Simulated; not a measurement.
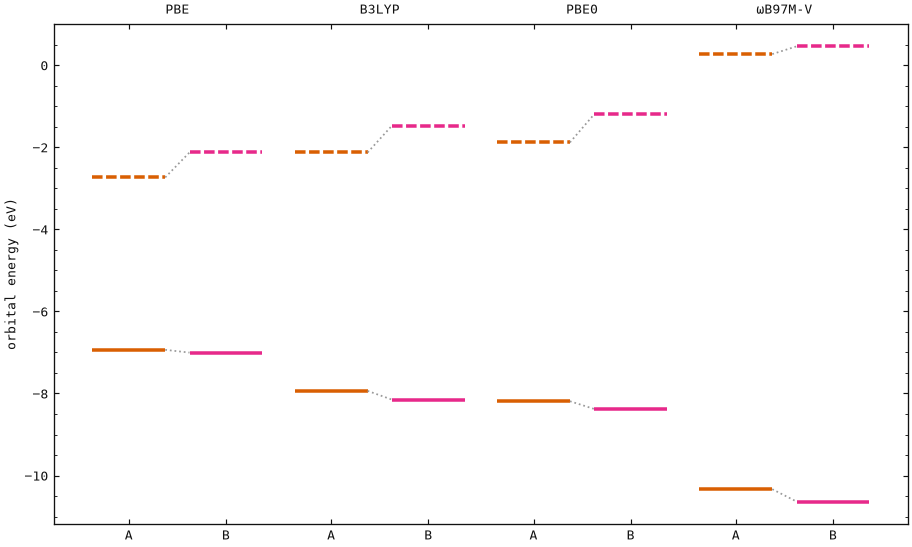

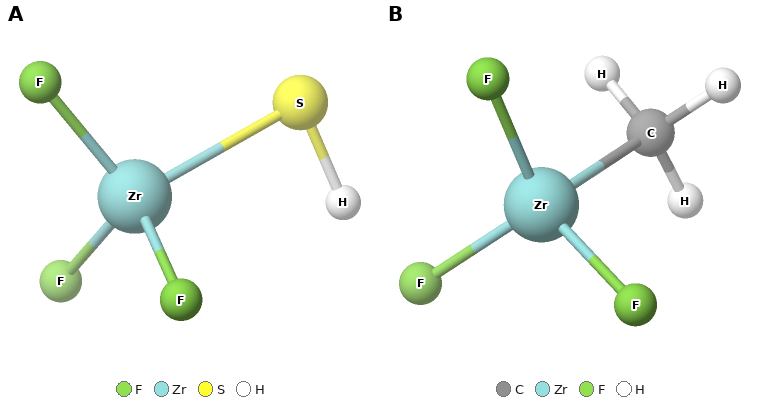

One change: A, ZrHSF₃ (SMILES [F][Zr]([F])([F])[SH]), becomes B, CH₃F₃Zr (SMILES [CH3][Zr]([F])([F])[F]). SH on Zr is replaced by CH₃. HOMO (solid) and LUMO (dashed) computed in def2-TZVPP at PBE0-D4/def2-TZVP geometries, both minima by their frequencies, gas phase. Empty levels above zero depend strongly on the basis.

> What does the change do to HOMO and LUMO?

PBE: the HOMO falls by 0.07 eV, the LUMO rises by 0.61 eV, and the separation goes from 4.20 to 4.88 eV. B3LYP: the HOMO falls by 0.21 eV, the LUMO rises by 0.65 eV, and the separation goes from 5.81 to 6.67 eV. PBE0: the HOMO falls by 0.19 eV, the LUMO rises by 0.69 eV, and the separation goes from 6.31 to 7.18 eV. ωB97M-V: the HOMO falls by 0.30 eV, the LUMO rises by 0.19 eV, and the separation goes from 10.60 to 11.09 eV.

> Do the functionals agree on the effect?

They agree on the direction for both levels; the HOMO shift lies between −0.30 and −0.07 eV and the LUMO shift between 0.19 and 0.69 eV, while the separations themselves differ by up to 6.4 eV between functionals.

Caveats: core potentials past krypton.
